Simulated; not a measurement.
# Settings and their price: bare Al-Cu alloy nanowire along [110] (26 atoms)

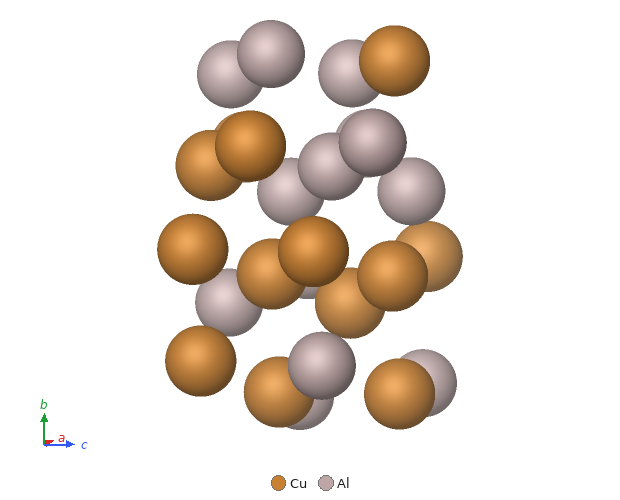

The cell (copper orange, aluminium light grey).

The cell holds 26 atoms: 13 Cu and 13 Al. Its edges and angles: a = 17.100 Å, b = 14.728 Å, c = 5.162 Å, α = 90.0°, β = 90.0°, γ = 90.0°. It derives from Al (fcc) and Cu. Hexagon section of size parameter 4.53 Å cut from fcc Al (a = 4.05 Å) along [110], 2 periods, 9 Å of vacuum, 13 atoms Cu at random; minimised with a classical potential (one cell length free). Vacuum lies along a and b. The structure repeats along c.

Geometry: as built.

Reference run: Kohn-Sham DFT, PBE, PAW (set soft_2), plane waves, cutoff 420 eV, k-mesh 1×1×7, fermi-dirac smearing of 0.1 eV.

- r.m.s. force component: 0.2109 eV/Å
- spacing of highest filled and lowest empty level: 0.0777 eV
- SCF cycles: 11
- time: 36 s on 8 threads of Arm Neoverse V1, shared host

**Question.** The cell is repeated and solved at Γ. How do error, time and memory go?
- plane waves, 26 atoms (1×1×1)
- support functions, 26 atoms (1×1×1)
- plane waves, 78 atoms (1×1×3)
- support functions, 78 atoms (1×1×3)
- support functions, 182 atoms (1×1×7)

Differences are against the typed cell on a 1×1×7 mesh, which samples like Γ on 182 atoms (r.m.s. force component 0.211 eV/Å). Every repeated cell is solved at Γ, and forces are averaged over the copies of each atom. Hardware: 8 threads of Arm Neoverse V1, shared host.

| atoms | repeats | basis | Δ force, r.m.s. (meV/Å) | Δ energy (meV/atom) | less plane waves of the same size (meV/atom) | spread among copies (meV/Å) | SCF cycles | time | host memory (GiB) |
| --- | --- | --- | --- | --- | --- | --- | --- | --- | --- |
| 26 | 1×1×1 | plane waves | 330 | 199 | - | - | 15 | 5.4 s | 1.1 |
| 26 | 1×1×1 | support functions | 330 | 197 | -2.0 | - | 31 | 78 s | 2.3 |
| 78 | 1×1×3 | plane waves | 49.6 | 0.212 | - | 0 | 13 | 42 s | 4.9 |
| 78 | 1×1×3 | support functions | 49.6 | -1.71 | -1.9 | 0.056 | 15 | 2.2 min | 5.7 |
| 182 | 1×1×7 | support functions | 0.847 | -1.95 | - | 0.14 | 34 | 12 min | 10 |

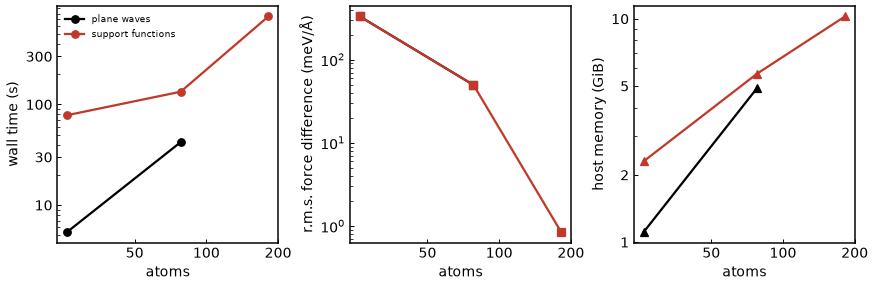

Time, error and memory against the number of atoms.

Repeating the cell at Γ samples more k-points: in plane waves the energy difference from the dense mesh goes from 199 meV/atom at 26 atoms to 0.212 at 78, and the force difference from 330 to 50 meV/Å. At equal size the support functions lie 1.9 to 2.0 meV/atom below plane waves, likely because their grid holds more waves than 420 eV; no run tests this. At the largest size the support functions' forces differ from the reference by 0.40 % of the r.m.s. force, where they sample the same k-points.

[Hosts, paths, dates, database ids (printed as entryN), source tags and the programs' standing remarks are cut or masked in the printed files.]
